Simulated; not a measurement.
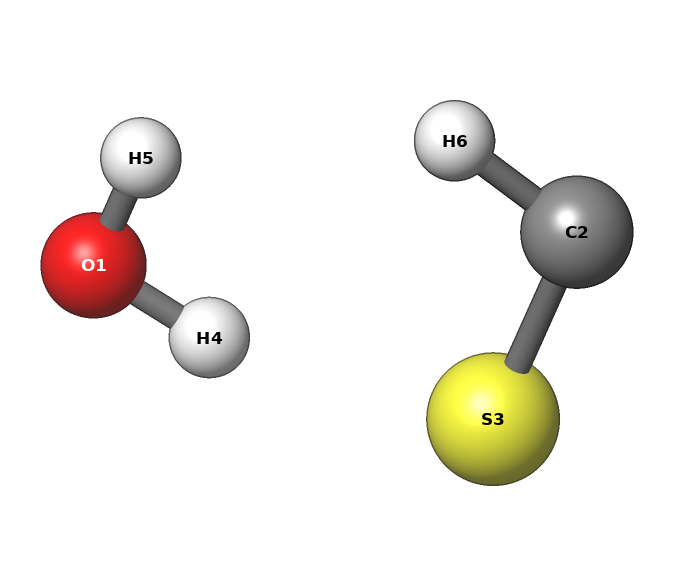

The atoms are numbered. The species has charge −1 and is a spin singlet. The computed structure is the end point of a PBE-D4/def2-SVPD optimisation. No frequency run is at hand to confirm it as a minimum.

List the bonds and their lengths.

```json
{"bond": "O1–H4", "length (Å)": "1.013"}
{"bond": "O1–H5", "length (Å)": "0.972"}
{"bond": "C2–S3", "length (Å)": "1.698"}
{"bond": "C2–H6", "length (Å)": "1.141"}
```

Cost: the calculation behind this (6 atoms in its input) needed 20 s (wall time) on 2 threads of Arm Neoverse V2. The host was shared with other jobs. The program was a development build.
